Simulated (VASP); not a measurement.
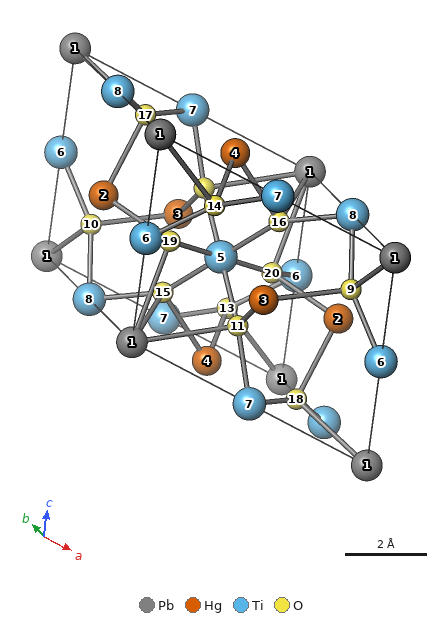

Fig. 1: The starting structure (ball-and-stick view of the cell of the calculation, seen slightly off an axis; atoms are numbered from 1 in the order of the input). An atom can appear more than once, as a periodic image.

# Geometry relaxation of Ti4Hg3PbO12 (part 1 of 3)

Ti4Hg3PbO12 (20 atoms in the cell), computed with Kohn-Sham DFT of a periodic cell, LDA, VASP PAW LDA potentials, recommended, no spin polarisation (VASP 6.6.1).

### INCAR
```
PREC = Accurate
ENCUT = 600
EDIFF = 1E-7
ISMEAR = 0
SIGMA = 0.03
LREAL = False
LASPH = True
NELM = 80
ALGO = Normal
ISIF = 3
LWAVE = False
LCHARG = False
GGA = CA
IBRION = 2
NSW = 90
EDIFFG = -0.005
KPAR = 4
```

### KPOINTS
```
Automatic mesh
0
Gamma
  6 6 6
```

### POSCAR
```
Ti4Hg3PbO12                             
1.0
   -3.8234846238      3.8234846238      3.8234846238
    3.8234846238     -3.8234846238      3.8234846238
    3.8234846238      3.8234846238     -3.8234846238
  Pb              Hg              Ti              O             
     1     3     4    12
Direct
     0.0000000000000000    0.0000000000000000    0.0000000000000000
     0.0000000000000000    0.5000000000000000    0.5000000000000000
     0.5000000000000000    0.0000000000000000    0.5000000000000000
     0.5000000000000000    0.5000000000000000    0.0000000000000000
     0.5000000000000000    0.5000000000000000    0.5000000000000000
     0.0000000000000000    0.0000000000000000    0.5000000000000000
     0.5000000000000000    0.0000000000000000    0.0000000000000000
     0.0000000000000000    0.5000000000000000    0.0000000000000000
     0.9209596421183363    0.2058585531107873    0.7151010890075489
     0.0790403578816638    0.7941414468892128    0.2848989109924510
     0.4907574641032313    0.2058585531107873    0.2848989109924510
     0.5092425358967686    0.7941414468892128    0.7151010890075489
     0.7151010890075489    0.9209596421183363    0.2058585531107873
     0.2848989109924510    0.0790403578816638    0.7941414468892128
     0.2848989109924510    0.4907574641032313    0.2058585531107873
     0.7151010890075489    0.5092425358967686    0.7941414468892128
     0.2058585531107873    0.7151010890075489    0.9209596421183363
     0.7941414468892128    0.2848989109924510    0.0790403578816638
     0.2058585531107873    0.2848989109924510    0.4907574641032313
     0.7941414468892128    0.7151010890075489    0.5092425358967686
```

Machine: 4 threads of Intel Xeon (Granite Rapids), 192 GiB of memory available, shared host.

Launched with:
```bash
cat potpaw_LDA.64/Pb_d/POTCAR potpaw_LDA.64/Hg/POTCAR potpaw_LDA.64/Ti_sv/POTCAR potpaw_LDA.64/O/POTCAR > POTCAR
mpirun -np 4 vasp_std > vasp.out
```

### OSZICAR
```
N       E                     dE             d eps       ncg     rms          rms(c)
DAV:   1     0.275823680964E+04    0.27582E+04   -0.90266E+04  3672   0.216E+03
DAV:   2     0.363638026789E+03   -0.23946E+04   -0.22888E+04  3752   0.643E+02
DAV:   3    -0.140258622535E+03   -0.50390E+03   -0.47703E+03  4410   0.262E+02
DAV:   4    -0.188766561110E+03   -0.48508E+02   -0.48003E+02  5440   0.882E+01
DAV:   5    -0.191471495178E+03   -0.27049E+01   -0.26986E+01  5832   0.182E+01    0.492E+01
DAV:   6    -0.153547642127E+03    0.37924E+02   -0.23869E+02  5550   0.834E+01    0.246E+01
DAV:   7    -0.152682430721E+03    0.86521E+00   -0.51521E+01  4976   0.349E+01    0.201E+01
DAV:   8    -0.151675494544E+03    0.10069E+01   -0.37786E+00  4816   0.116E+01    0.104E+01
DAV:   9    -0.151634080797E+03    0.41414E-01   -0.16774E+00  5656   0.562E+00    0.312E+00
DAV:  10    -0.151591328748E+03    0.42752E-01   -0.79264E-01  4892   0.524E+00    0.126E+00
DAV:  11    -0.151572611175E+03    0.18718E-01   -0.13009E-01  4896   0.182E+00    0.445E-01
DAV:  12    -0.151572502587E+03    0.10859E-03   -0.12227E-02  4764   0.572E-01    0.214E-01
DAV:  13    -0.151572605105E+03   -0.10252E-03   -0.18495E-03  4888   0.279E-01    0.178E-01
DAV:  14    -0.151572472365E+03    0.13274E-03   -0.22374E-03  4826   0.251E-01    0.443E-02
DAV:  15    -0.151572452875E+03    0.19490E-04   -0.15771E-04  5208   0.702E-02    0.155E-02
DAV:  16    -0.151572452691E+03    0.18397E-06   -0.19012E-05  5420   0.159E-02    0.600E-03
DAV:  17    -0.151572452884E+03   -0.19294E-06   -0.15711E-06  5288   0.549E-03    0.307E-03
DAV:  18    -0.151572452766E+03    0.11865E-06   -0.11695E-06  4278   0.451E-03    0.125E-03
DAV:  19    -0.151572452740E+03    0.25946E-07   -0.13404E-07  2232   0.217E-03
   1 F= -.15157245E+03 E0= -.15157245E+03  d E =-.151572E+03
       N       E                     dE             d eps       ncg     rms          rms(c)
DAV:   1    -0.151572566872E+03   -0.11411E-03   -0.16453E-02  3924   0.573E-01    0.851E-02
DAV:   2    -0.151572499650E+03    0.67222E-04   -0.69523E-04  4172   0.140E-01    0.536E-02
DAV:   3    -0.151572485290E+03    0.14360E-04   -0.78154E-05  4756   0.388E-02    0.239E-02
DAV:   4    -0.151572483514E+03    0.17758E-05   -0.21614E-05  5600   0.256E-02    0.163E-02
DAV:   5    -0.151572483048E+03    0.46667E-06   -0.61329E-06  5228   0.119E-02    0.968E-03
DAV:   6    -0.151572483279E+03   -0.23147E-06   -0.63221E-07  4368   0.293E-03    0.638E-03
DAV:   7    -0.151572483478E+03   -0.19860E-06   -0.75766E-07  3916   0.334E-03    0.458E-04
DAV:   8    -0.151572483490E+03   -0.11762E-07   -0.13171E-07  2552   0.153E-03
   2 F= -.15157248E+03 E0= -.15157248E+03  d E =-.307497E-04
```

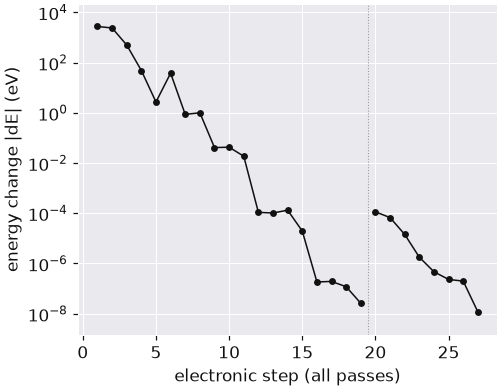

Fig. 2: Convergence of the self-consistent field: energy change |dE| against the electronic step. Each stretch between dotted lines is the SCF of one geometry step of a relaxation. The 2 ionic steps take 8 to 19 electronic steps each. The density is held fixed in the first few steps, and dE rises again when its update begins.

### Parts of OUTCAR
```
PREC = Accurate
   ENCUT = 600
   EDIFF = 1E-7
   ISMEAR = 0
   LREAL = False
   LASPH = True
   NELM = 80
   ISIF = 3
   GGA = CA
   IBRION = 2
   NSW = 90
   EDIFFG = -0.005

 ion  position               nearest neighbor table
   1  0.000  0.000  0.000-  11 2.69  12 2.69  15 2.69  16 2.69  19 2.69  20 2.69  13 2.69  14 2.69
                            17 2.69  18 2.69   9 2.69  10 2.69   5 3.31   6 3.31   7 3.31   8 3.31
   2  0.000  0.500  0.500-  17 2.28  18 2.28  19 2.28  20 2.28   9 2.79  10 2.79  12 2.79  11 2.79
                             8 3.31   5 3.31   6 3.31   8 3.31   6 3.31   5 3.31   7 3.31   7 3.31
   3  0.500  0.000  0.500-   9 2.28  10 2.28  11 2.28  12 2.28  13 2.79  14 2.79  16 2.79  15 2.79
                             8 3.31   5 3.31   6 3.31   7 3.31   5 3.31   7 3.31   6 3.31   8 3.31
   4  0.500  0.500  0.000-  13 2.28  14 2.28  15 2.28  16 2.28  17 2.79  18 2.79  20 2.79  19 2.79
                             8 3.31   5 3.31   6 3.31   5 3.31   7 3.31   7 3.31   8 3.31   6 3.31
   5  0.500  0.500  0.500-  11 1.96  12 1.96  19 1.96  20 1.96  15 1.96  16 1.96   3 3.31   4 3.31
                             1 3.31   2 3.31   4 3.31   3 3.31   2 3.31   1 3.31
   6  0.000  0.000  0.500-  13 1.96  14 1.96   9 1.96  10 1.96  19 1.96  20 1.96   3 3.31   4 3.31
                             1 3.31   2 3.31   1 3.31   2 3.31   3 3.31   4 3.31
   7  0.500  0.000  0.000-  13 1.96  14 1.96  17 1.96  18 1.96  11 1.96  12 1.96   3 3.31   4 3.31
                             1 3.31   2 3.31   3 3.31   4 3.31   1 3.31   2 3.31
   8  0.000  0.500  0.000-   9 1.96  10 1.96  17 1.96  18 1.96  15 1.96  16 1.96   3 3.31   4 3.31
                             1 3.31   2 3.31   2 3.31   1 3.31   4 3.31   3 3.31
   9  0.921  0.206  0.715-   8 1.96   6 1.96   3 2.28   1 2.69   2 2.79
  10  0.079  0.794  0.285-   8 1.96   6 1.96   3 2.28   1 2.69   2 2.79
  11  0.491  0.206  0.285-   5 1.96   7 1.96   3 2.28   1 2.69   2 2.79
  12  0.509  0.794  0.715-   5 1.96   7 1.96   3 2.28   1 2.69   2 2.79
  13  0.715  0.921  0.206-   7 1.96   6 1.96   4 2.28   1 2.69   3 2.79
  14  0.285  0.079  0.794-   7 1.96   6 1.96   4 2.28   1 2.69   3 2.79
  15  0.285  0.491  0.206-   5 1.96   8 1.96   4 2.28   1 2.69   3 2.79
  16  0.715  0.509  0.794-   5 1.96   8 1.96   4 2.28   1 2.69   3 2.79
  17  0.206  0.715  0.921-   7 1.96   8 1.96   2 2.28   1 2.69   4 2.79
  18  0.794  0.285  0.079-   7 1.96   8 1.96   2 2.28   1 2.69   4 2.79
  19  0.206  0.285  0.491-   5 1.96   6 1.96   2 2.28   1 2.69   4 2.79
  20  0.794  0.715  0.509-   5 1.96   6 1.96   2 2.28   1 2.69   4 2.79

  LATTYP: Found a body centered cubic cell.
 ALAT       =     7.6469692476

  Lattice vectors:

 A1 = (  -3.8234846238,   3.8234846238,   3.8234846238)
 A2 = (   3.8234846238,  -3.8234846238,   3.8234846238)
 A3 = (   3.8234846238,   3.8234846238,  -3.8234846238)

Analysis of symmetry for initial positions (statically):
=====================================================================
 Subroutine PRICEL returns:
 Original cell was already a primitive cell.

 Routine SETGRP: Setting up the symmetry group for a
 body centered cubic supercell.

 Subroutine GETGRP returns: Found 24 space group operations
 (whereof 24 operations were pure point group operations)
 out of a pool of 48 trial point group operations.

The static configuration has the point symmetry T_h .

Analysis of symmetry for dynamics (positions and initial velocities):
=====================================================================
 Subroutine PRICEL returns:
 Original cell was already a primitive cell.

 Routine SETGRP: Setting up the symmetry group for a
 body centered cubic supercell.

 Subroutine GETGRP returns: Found 24 space group operations
 (whereof 24 operations were pure point group operations)
 out of a pool of 48 trial point group operations.

The dynamic configuration has the point symmetry T_h .

 Subroutine INISYM returns: Found 24 space group operations
 (whereof 24 operations are pure point group operations),
 and found     1 'primitive' translations

----------------------------------------------------------------------------------------

                                     Primitive cell

  volume of cell :     223.5826

  direct lattice vectors                    reciprocal lattice vectors
    -3.823484624  3.823484624  3.823484624     0.000000000  0.130770763  0.130770763
     3.823484624 -3.823484624  3.823484624     0.130770763  0.000000000  0.130770763
     3.823484624  3.823484624 -3.823484624     0.130770763  0.130770763  0.000000000

  length of vectors
     6.622469630  6.622469630  6.622469630     0.184937786  0.184937786  0.184937786

  position of ions in fractional coordinates (direct lattice)
     0.000000000  0.000000000  0.000000000
     0.000000000  0.500000000  0.500000000
     0.500000000  0.000000000  0.500000000
     0.500000000  0.500000000  0.000000000
     0.500000000  0.500000000  0.500000000
     0.000000000  0.000000000  0.500000000
     0.500000000  0.000000000  0.000000000
     0.000000000  0.500000000  0.000000000
     0.920959642  0.205858553  0.715101089
     0.079040358  0.794141447  0.284898911
     0.490757464  0.205858553  0.284898911
     0.509242536  0.794141447  0.715101089
     0.715101089  0.920959642  0.205858553
     0.284898911  0.079040358  0.794141447
     0.284898911  0.490757464  0.205858553
     0.715101089  0.509242536  0.794141447
     0.205858553  0.715101089  0.920959642
     0.794141447  0.284898911  0.079040358
     0.205858553  0.284898911  0.490757464
     0.794141447  0.715101089  0.509242536

  ion indices of the primitive-cell ions
   primitive index   ion index
                 1           1
                 2           2
                 3           3
                 4           4
                 5           5
                 6           6
                 7           7
                 8           8
                 9           9
                10          10
                11          11
                12          12
                13          13
                14          14
                15          15
                16          16
                17          17
                18          18
                19          19
                20          20

----------------------------------------------------------------------------------------

 KPOINTS: Automatic mesh

Automatic generation of k-mesh.
 Grid dimensions read from file:
 generate k-points for:    6    6    6

 Generating k-lattice:

  Cartesian coordinates                     Fractional coordinates (reciprocal lattice)
     0.000000000  0.021795127  0.021795127     0.166666667  0.000000000  0.000000000
     0.021795127  0.000000000  0.021795127     0.000000000  0.166666667  0.000000000
     0.021795127  0.021795127  0.000000000     0.000000000  0.000000000  0.166666667

  Length of vectors
     0.030822964  0.030822964  0.030822964

  Shift w.r.t. Gamma in fractional coordinates (k-lattice)
     0.000000000  0.000000000  0.000000000

 Subroutine IBZKPT returns following result:
 ===========================================

 Found     18 irreducible k-points:

 Following reciprocal coordinates:
            Coordinates               Weight
  0.000000  0.000000  0.000000      1.000000
  0.166667  0.000000  0.000000     12.000000
  0.333333  0.000000  0.000000     12.000000
  0.500000  0.000000  0.000000      6.000000
  0.166667  0.166667  0.000000     24.000000
  0.333333  0.166667  0.000000     24.000000
  0.500000 -0.000000 -0.333333     24.000000
  0.333333  0.333333  0.000000      8.000000
  0.166667  0.166667  0.166667      8.000000
  0.333333  0.166667  0.166667     12.000000
 -0.166667  0.166667  0.166667      6.000000
 -0.333333  0.333333  0.166667     12.000000
  0.166667 -0.166667  0.333333     12.000000
  0.500000  0.500000  0.166667     12.000000
 -0.333333  0.500000  0.166667     24.000000
 -0.333333  0.333333  0.333333      6.000000
  0.500000  0.500000  0.333333     12.000000
  0.500000  0.500000  0.500000      1.000000
   k-points           NKPTS =     18   k-points in BZ     NKDIM =     18   number of bands    NBANDS=    102
   number of dos      NEDOS =    301   number of ions     NIONS =     20
   total plane-waves  NPLWV = 157464
   dimension x,y,z NGX =    54 NGY =   54 NGZ =   54
   dimension x,y,z NGXF=   108 NGYF=  108 NGZF=  108
   ions per type =               1   3   4  12
   NGX,Y,Z   is equivalent  to a cutoff of  13.56, 13.56, 13.56 a.u.
   NGXF,Y,Z  is equivalent  to a cutoff of  27.11, 27.11, 27.11 a.u.
 SYSTEM =  unknown system
   PREC   = accura    normal or accurate (medium, high low for compatibility)
   ISTART =      0    job   : 0-new  1-cont  2-samecut
   ICHARG =      2    charge: 1-file 2-atom 10-const
   ISPIN  =      1    spin polarized calculation?
   LNONCOLLINEAR =      F non collinear calculations
   LSORBIT =      F    spin-orbit coupling
   LASPH  =      T    aspherical Exc in radial PAW
   ENCUT  =  600.0 eV  44.10 Ry    6.64 a.u.  13.23 13.23 13.23*2*pi/ulx,y,z
   NELM   =     80;   NELMIN=  2; NELMDL= -5     # of ELM steps
   EDIFF  = 0.1E-06   stopping-criterion for ELM
   LREAL  =      F    real-space projection
   EDIFFG = -.5E-02   stopping-criterion for IOM
   NSW    =     90    number of steps for IOM
   IBRION =      2    ionic relax: 0-MD 1-quasi-New 2-CG
   NFREE  =      1    steps in history (QN), initial steepest desc. (CG)
   ISIF   =      3    stress and relaxation
   ISYM   =      2    0-nonsym 1-usesym 2-fastsym
   POTIM  = 0.5000    time-step for ionic-motion
   TEBEG  =    0.0;   TEEND  =   0.0 temperature during run
   PSTRESS=    0.0 pullay stress
   NELECT =     170.0000    total number of electrons
   NUPDOWN=      -1.0000    fix difference up-down
   EMIN   =  10.00;   EMAX   =-10.00  energy-range for DOS
   EFERMI =   0.00;   METHOD = LEGACY
   ISMEAR =     0;   SIGMA  =   0.03  broadening in eV -4-tet -1-fermi 0-gaus
   EFERMI_NEDOS =   21; number of points for ismear=-14 and -15
   IALGO  =     38    algorithm
   IMIX   =      4    mixing-type and parameters
     AMIX     =   0.40;   BMIX     =  1.00
     AMIX_MAG =   1.60;   BMIX_MAG =  1.00
  volume/ion in A,a.u.               =      11.18        75.44
  Fermi-wavevector in a.u.,A,eV,Ry     =   1.494211  2.823648 30.377253  2.232665
  Thomas-Fermi vector in A             =   2.606512
   LORBIT       =      0    0 simple, 1 ext, 2 COOP (PROOUT), +10 PAW based schemes
   GGA     = CA    functional components
   LHFCALC =     F    Hartree Fock is set to
   AEXX    =    0.0000 exact exchange contribution
   IVDW    =     0    specifies the selected vdW correction
   LEPSILON=     F    determine dielectric tensor
   LRPA    =     F    only Hartree local field effects (RPA)
 conjugate gradient relaxation of ions
 non-spin polarized calculation
 Gauss-broadening in eV      SIGMA  =   0.03
  energy-cutoff  :      600.00
  volume of cell :      223.58
 maximum number of plane-waves:      7520
 NGX is ok and might be reduce to    54
   NGX = 27   NGY = 27   NGZ = 27

--------------------------------------- Ionic step        1  -------------------------------------------

 number of electron     169.9999999 magnetization
```

Run time: the LDA cell relaxation behind this (20 atoms in its input) took 4.2 min (wall time) on 4 MPI ranks of Intel Xeon 6975P-C (Granite Rapids). The machine was shared with other jobs, which can slow a run.
